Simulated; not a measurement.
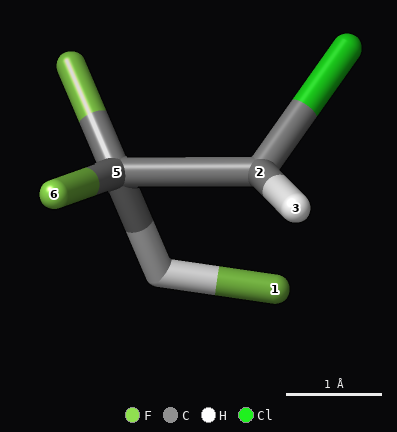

Starting structure of C$_{2}$H$_{2}$ClF$_{3}$ (coarse preliminary run). The picture is a stick view, seen face on.

The reaction that was planned forms F1–H8 and breaks F1–C2, C5–H8 (atoms numbered from 1 in input order).

These are results of an electronic-structure code, RKS PBE0-D4/def2-SVP, not measurements.

Input file:
```yaml
crystal:
  periodic: [false, false, false]
  atoms:
    - {symbol: F, position_ang: [-1.303742, -0.815541, -0.500824]}
    - {symbol: C, position_ang: [0.171824, -0.275600, -0.609713]}
    - {symbol: H, position_ang: [0.758312, -1.195230, -0.715655]}
    - {symbol: Cl, position_ang: [0.276083, 0.758530, -1.966282]}
    - {symbol: C, position_ang: [0.076430, 0.334153, 0.781099]}
    - {symbol: F, position_ang: [0.963731, -0.215709, 1.626473]}
    - {symbol: F, position_ang: [0.224090, 1.660524, 0.803045]}
    - {symbol: H, position_ang: [-1.166927, -0.251226, 0.581956]}
basis:
  gaussian: {orbitals: def2-SVP}
hamiltonian: {xc: pbe0, dispersion: d4}
saddle:
  f_tol: 0.04
  max_steps: 70
  order_check: false
  mode_guess:
    - [-0.8255, 0.1165, 0.9504]
    - [0.9369, 0.3428, -0.0691]
    - [0.0000, 0.0000, 0.0000]
    - [0.0000, 0.0000, 0.0000]
    - [0.8954, 0.4216, 0.1434]
    - [0.0000, 0.0000, 0.0000]
    - [0.0000, 0.0000, 0.0000]
    - [-1.0067, -0.8809, -1.0247]
```

### Predict the outcome.

The search converged after 13 steps with a largest force component of 0.014 eV/Å and a curvature of −35.21 eV/Å² along the mode that it followed. The atom that moves furthest after the best rigid fit is F1 (0.21 Å). Largest moves by element: F 0.21 Å, C 0.17 Å, H 0.16 Å, Cl 0.05 Å. Some distances before and after: F1–C2 1.575 → 1.937 Å, C2–C5 1.522 → 1.429 Å, C2–Cl4 1.709 → 1.680 Å, C5–H8 1.389 → 1.362 Å. Bond angles that change, for instance: F6–C5–H8 120.6° → 113.2°, C2–C5–F6 111.7° → 116.1°, C2–C5–F7 114.0° → 118.0°.

The structure at the end:

```xyz
8

F    -1.4591   -0.9327   -0.4211
C     0.3259   -0.2005   -0.5980
H     0.7129   -1.2124   -0.7343
Cl    0.2298    0.7747   -1.9627
C     0.1670    0.3543    0.7095
F     0.8577   -0.2405    1.6895
F     0.2114    1.6792    0.8368
H    -1.0457   -0.2222    0.4805
```

The end point in the same view:

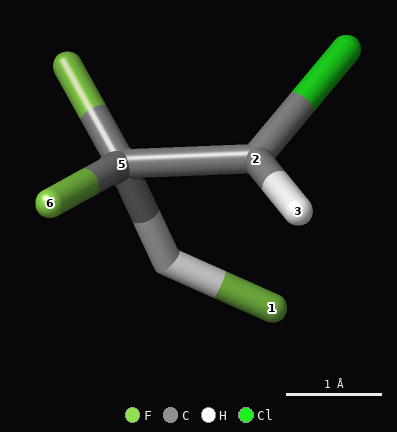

The run behind this (8 atoms in its input) needed 39 s of wall time on 4 threads (processor not recorded). The program was a development build.
